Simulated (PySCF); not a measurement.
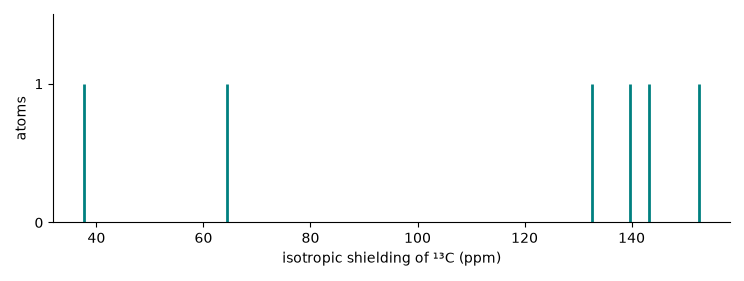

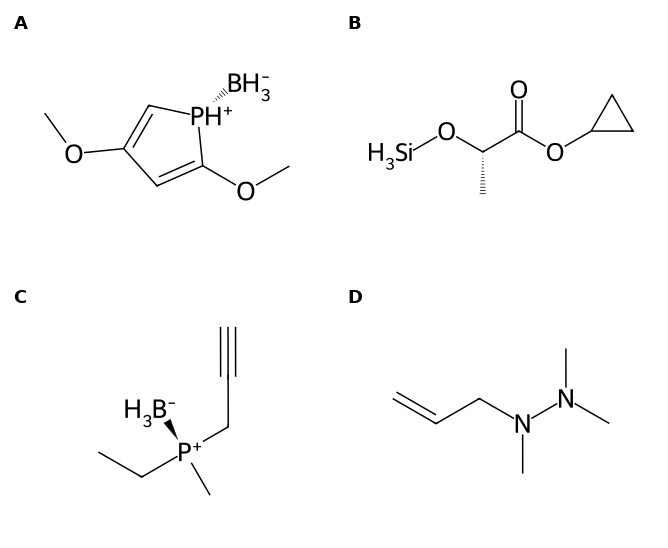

The sticks are computed shieldings of one of the molecules, for one fixed geometry (GFN2-xTB) with near-equal lines merged to their mean. Low shielding means a high chemical shift. Method: GIAO PBE0/pcSseg-1 NMR shielding, non-relativistic, gas phase (PySCF 2.14.0).

### Which molecule gives this pattern?

D, `C=CCN(C)N(C)C`. Its 6 C atoms give lines at 37.7, 64.4, 132.5, 139.8, 143.2, 152.6 ppm.

The geometry is semi-empirical. Around B, P, Si such bond lengths and angles can be off by a tenth of an ångström or more and by several degrees, and values that hang on the shape move with them.

Timing: 4 timed runs behind this (PBE0/pcSseg-1 NMR shielding; inputs of 22 atoms) took 1.7 to 2.6 min of wall time each, on one thread (processor not recorded).
